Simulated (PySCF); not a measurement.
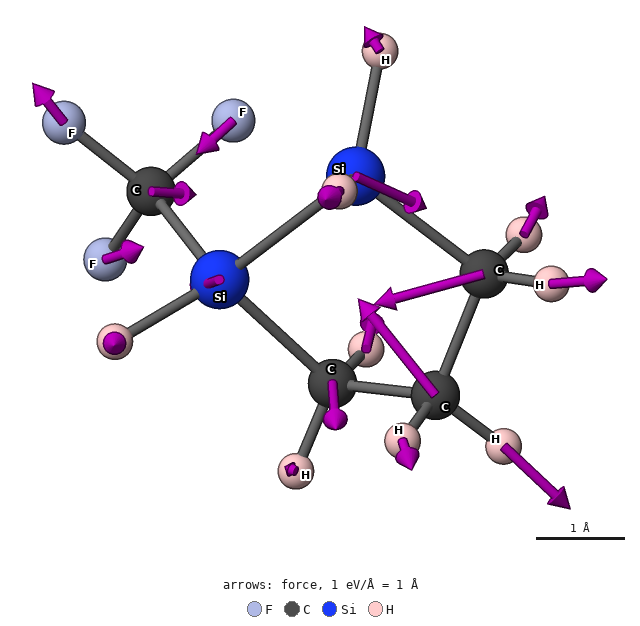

Starting geometry of C4H9F3Si2 with the computed forces as purple arrows. Style: ball-and-stick. Shown at a tilt.

The start comes from GFN2-xTB. Its atoms were then displaced at random by about 0.01 Å.

All numbers below come from PBE0-D3(BJ)/def2-SVP geometry optimisation, gas phase (PySCF 2.14.0, density-fitted response routines). 

> What follows when this structure is relaxed?

It isn't relaxed: the largest force vector, on a C atom, is 1.42 eV/Å. The final displacements have little in common with the starting forces (cosine between the two patterns 0.15). The atom that moves furthest after the best rigid fit is an F atom (0.36 Å). Largest moves by element: F 0.36 Å, H 0.23 Å, C 0.09 Å, Si 0.08 Å. Among the contacts that change: H–Si 1.452 → 1.496 Å, C–Si 1.942 → 1.906 Å, C–H 1.073 → 1.103 Å, C–F 1.365 → 1.348 Å. Among the angles between lasting bonds that change: Si–Si–H 125.2° → 119.4°, C–Si–H 101.2° → 106.7°, H–C–H 110.0° → 105.6°. The energy falls by 0.185 eV in 13 geometry steps. Cost: 8 min on 1 thread of Intel(R) Xeon(R) Processor @ 2.50GHz, with other jobs on the host.
